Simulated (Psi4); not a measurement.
## CH3ClGa: single-point calculation

System: CH3ClGa, multiplicity 2.
Method: TPSSh/aug-cc-pVDZ, UKS (Psi4 1.11).

The run did not end well. The geometry comes from this level: PBE0-D4/def2-TZVP.

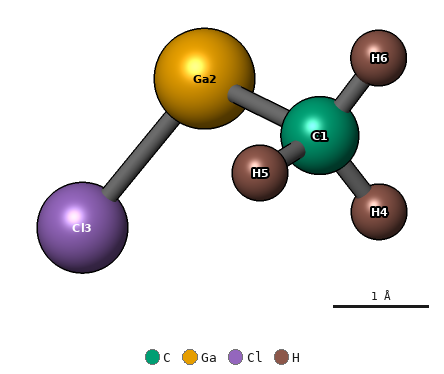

*The structure (ball-and-stick view, seen at a tilt; atoms are numbered from 1 in the order of the input). Sticks mark near contacts.*

Bond lengths as drawn: Cl–Ga 2.18 Å, C–Ga 2.00 Å and C–H 1.09 Å.

The input (calc.dat)
```
memory 1.6 GB

molecule {
  0 2
  C     -0.431500     0.474800    -0.328300
  Ga     0.371800    -0.376700     1.294500
  Cl     1.780700    -1.989900     0.868900
  H     -0.944300    -0.310800    -0.887300
  H      0.391000     0.868200    -0.929500
  H     -1.125500     1.270500    -0.064400
  symmetry c1
}

set basis aug-cc-pVDZ
set reference uks
set scf_type df
set damping_percentage 30

energy('tpssh')
```

Hardware: 1 thread of Intel Xeon @ 2.60GHz (Ice Lake), 24 GiB of memory available, shared host.

Run as:
```bash
psi4 calc.dat calc.out -n 1
```

The program's output
```
Psi4 1.11 release

   => Loading Basis Set <=

    Name: AUG-CC-PVDZ
    Role: ORBITAL
    Keyword: BASIS

         ---------------------------------------------------------
                                   SCF
                              UKS Reference
                        1 Threads,   1525 MiB Core
         ---------------------------------------------------------

  ==> Geometry <==

    Molecular point group: c1
    Full point group: C1

    Geometry (in Angstrom), charge = 0, multiplicity = 2:

       Center              X                  Y                   Z               Mass
    ------------   -----------------  -----------------  -----------------  -----------------
         C           -1.112857698570     1.214881847784    -1.285036280385    12.000000000000
         GA          -0.309557698570     0.363381847784     0.337763719615    68.925573500000
         CL           1.099342301430    -1.249818152216    -0.087836280385    34.968852682000
         H           -1.625657698570     0.429281847784    -1.844036280385     1.007825032230
         H           -0.290357698570     1.608281847784    -1.886236280385     1.007825032230
         H           -1.806857698570     2.010581847784    -1.021136280385     1.007825032230

  Running in c1 symmetry.

  Rotational constants: A =      0.47865  B =      0.10506  C =      0.08758 [cm^-1]
  Rotational constants: A =  14349.67548  B =   3149.51473  C =   2625.59571 [MHz]
  Nuclear repulsion =  227.948962304869212

  Charge       = 0
  Multiplicity = 2
  Electrons    = 57
  Nalpha       = 29
  Nbeta        = 28

  ==> Algorithm <==

  SCF Algorithm Type is DF.
  DIIS enabled.
  MOM disabled.
  Fractional occupation disabled.
  Guess Type is SAD.
  Energy threshold   = 1.00e-06
  Density threshold  = 1.00e-06
  Integral threshold = 1.00e-12

  ==> Primary Basis <==

  Basis Set: AUG-CC-PVDZ
    Blend: AUG-CC-PVDZ
    Number of shells: 49
    Number of basis functions: 113
    Number of Cartesian functions: 120
    Spherical Harmonics?: true
    Max angular momentum: 2

  ==> DFT Potential <==

   => LibXC <=

    Version 7.1.2

   => Composite Functional: TPSSH <=

    TPSSh Hyb-GGA Exchange-Correlation Functional

    Deriv               =              1
    GGA                 =           TRUE
    Meta                =           TRUE

    Exchange Hybrid     =           TRUE
    MP2 Hybrid          =          FALSE

   => Exchange Functionals <=

    0.9000   Tao, Perdew, Staroverov & Scuseria

   => Exact (HF) Exchange <=

    0.1000               HF

   => Correlation Functionals <=

    1.0000   Tao, Perdew, Staroverov & Scuseria

   => LibXC Density Thresholds  <==

    XC_HYB_MGGA_XC_TPSSH:  1.00E-15

   => Molecular Quadrature <=

    Radial Scheme          =       TREUTLER
    Pruning Scheme         =           NONE
    Nuclear Scheme         =       TREUTLER

    Blocking Scheme        =         OCTREE
    BS radius alpha        =              1
    Pruning alpha          =              1
    Radial Points          =             75
    Spherical Points       =            302
    Total Points           =         132030
    Total Blocks           =           1050
    Max Points             =            256
    Max Functions          =            113
    Weights Tolerance      =       1.00E-15

   => Loading Basis Set <=

    Name: (AUG-CC-PVDZ AUX)
    Role: JKFIT
    Keyword: DF_BASIS_SCF

  ==> Integral Setup <==

  DFHelper Memory: AOs need 0.052 GiB; user supplied 0.117 GiB.
  SCF_SUBTYPE=INCORE selected. In-core MEM_DF algorithm will be used.
  Using in-core AOs.

  ==> MemDFJK: Density-Fitted J/K Matrices <==

    J tasked:                   Yes
    K tasked:                   Yes
    wK tasked:                   No
    Memory [MiB]:               119
    Algorithm:                 Core
    Schwarz Cutoff:           1E-12
    Mask sparsity (%):       0.0000
    Fitting Condition:        1E-10

   => Auxiliary Basis Set <=

  Basis Set: (AUG-CC-PVDZ AUX)
    Blend: AUG-CC-PVDZ-JKFIT
    Number of shells: 156
    Number of basis functions: 504
    Number of Cartesian functions: 595
    Spherical Harmonics?: true
    Max angular momentum: 3

  Cached 100.0% of DFT collocation blocks in 1.001 [GiB].

  Minimum eigenvalue in the overlap matrix is 6.2167733505E-04.
  Reciprocal condition number of the overlap matrix is 6.7857485171E-05.
    Using symmetric orthogonalization.

  ==> Pre-Iterations <==

  SCF Guess: Superposition of Atomic Densities via on-the-fly atomic UHF (no occupation information).

   -------------------------
    Irrep   Nso     Nmo
   -------------------------
     A        113     113
   -------------------------
    Total     113     113
   -------------------------

  ==> Iterations <==

                           Total Energy        Delta E     RMS |[F,P]|

   @DF-UKS iter SAD: -2420.98028185275780   -2.42098e+03   0.00000e+00
   @DF-UKS iter   1: -2423.62346095309840   -2.64318e+00   1.26856e-02 DIIS/ADIIS
   @DF-UKS iter   2: -2384.50175838439236    3.91217e+01   9.31626e-02 DIIS/ADIIS/DAMP=30%

Exception: ADIIS minimization failed. File a bug, and include your entire input and output files.

Printing out the relevant lines from the Psithon --> Python processed input file:
    core.IO.set_default_namespace("")
    core.set_global_option("BASIS", "aug-cc-pVDZ")
    core.set_global_option("REFERENCE", "uks")
    core.set_global_option("SCF_TYPE", "df")
    core.set_global_option("DAMPING_PERCENTAGE", 30)
--> energy('tpssh')

!----------------------------------------------------------------------------------!
!                                                                                  !
!  ADIIS minimization failed. File a bug, and include your entire input and output !
!     files.                                                                       !
!                                                                                  !
!----------------------------------------------------------------------------------!

    Psi4 run time: 0:00:12.60
```

Outcome

| quantity | value |
| --- | --- |
| outcome | not converged |
| wall time | 14 s |
| peak memory | 1.4 GiB |

What went wrong

The run did not converge: “ADIIS minimization failed. File a bug, and include your entire input and output files.” Its last values are not results.
